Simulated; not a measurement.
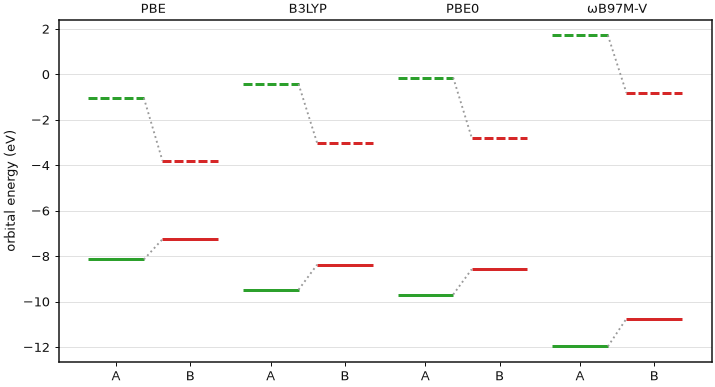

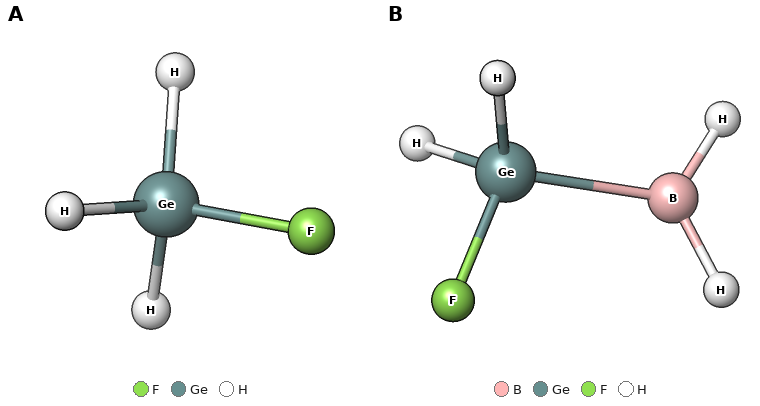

One change: A, GeH₃F (SMILES [F][GeH3]), becomes B, BGeH₄F (SMILES [BH2][GeH2][F]). H on Ge is replaced by BH₂. HOMO (solid) and LUMO (dashed) computed in def2-TZVPP at PBE0-D4/def2-TZVP geometries, both minima by their frequencies, gas phase. Empty levels above zero depend strongly on the basis.

Q: What does the change do to HOMO and LUMO?

A: PBE: the HOMO rises by 0.89 eV, the LUMO falls by 2.76 eV, and the separation goes from 7.10 to 3.45 eV. B3LYP: the HOMO rises by 1.10 eV, the LUMO falls by 2.59 eV, and the separation goes from 9.05 to 5.36 eV. PBE0: the HOMO rises by 1.12 eV, the LUMO falls by 2.65 eV, and the separation goes from 9.55 to 5.78 eV. ωB97M-V: the HOMO rises by 1.22 eV, the LUMO falls by 2.54 eV, and the separation goes from 13.69 to 9.93 eV.

Q: Do the functionals agree on the effect?

A: They agree on the direction for both levels; the HOMO shift lies between 0.89 and 1.22 eV and the LUMO shift between −2.76 and −2.54 eV, while the separations themselves differ by up to 6.6 eV between functionals.
